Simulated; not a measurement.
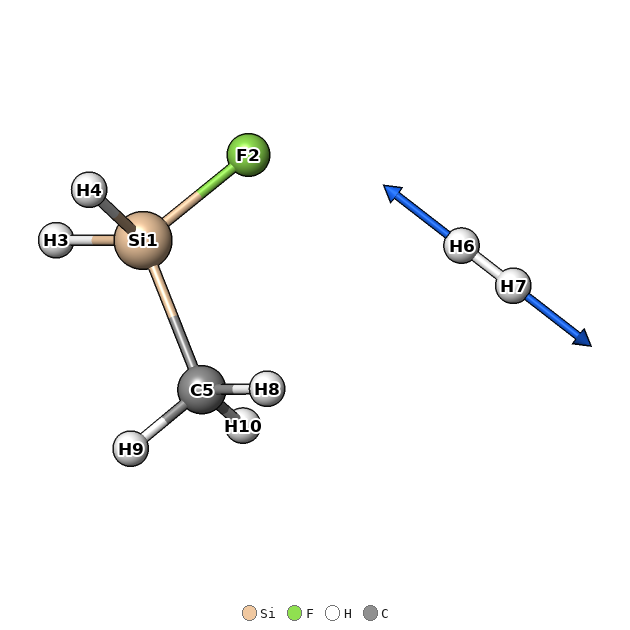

The arrows show one normal mode. Harmonic vibrations computed with RKS PBE0-D4/def2-TZVP at a stationary point of the same level.

Q: What kind of motion is it?

A: Mostly H–H stretching.

Q: At what wavenumber does it lie?

A: 4399 cm⁻¹; it is mode 24 of 24 counted from the lowest.

The PBE0-D4/def2-TZVP vibrational analysis behind this (10 atoms in its input) took 2.2 min (wall time) on 2 threads (processor not recorded). The program was a development build.
